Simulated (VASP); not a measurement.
# Hf(101̄0), layer by layer

A slab of 12 layers with Hf(101̄0) faces, relaxed. Computed with PBE in VASP (a plane-wave cutoff of 320 eV and 9 × 6 × 1 k-points). The map gives each layer's density of states an atom. Energies come in steps of 0.2 eV.

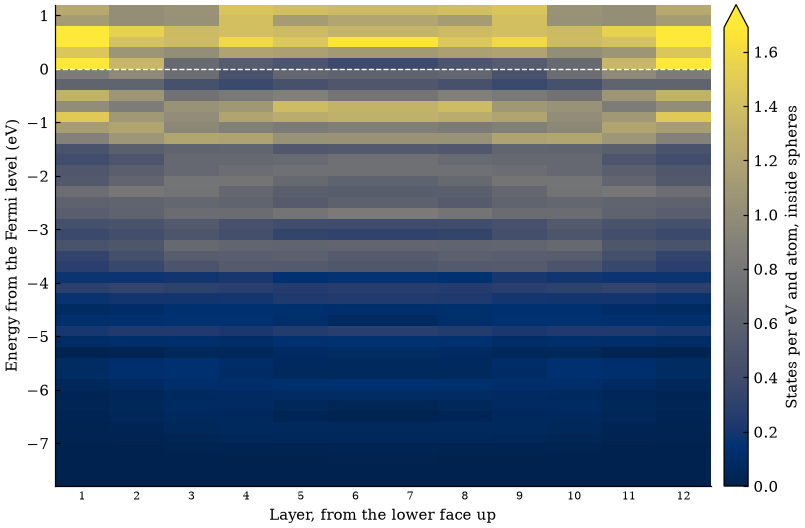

On average between 0 and 1 eV the outermost layers have 1.6 states per eV and atom, the middle layer 1.1. Spin–orbit coupling is left out.

The run (VASP, SCF, PBE, Hf, 12 atoms, k-mesh 9×6×1, cutoff 320 eV) took 58 s on 4 MPI ranks of Intel Xeon 6975P-C (Granite Rapids), shared host.
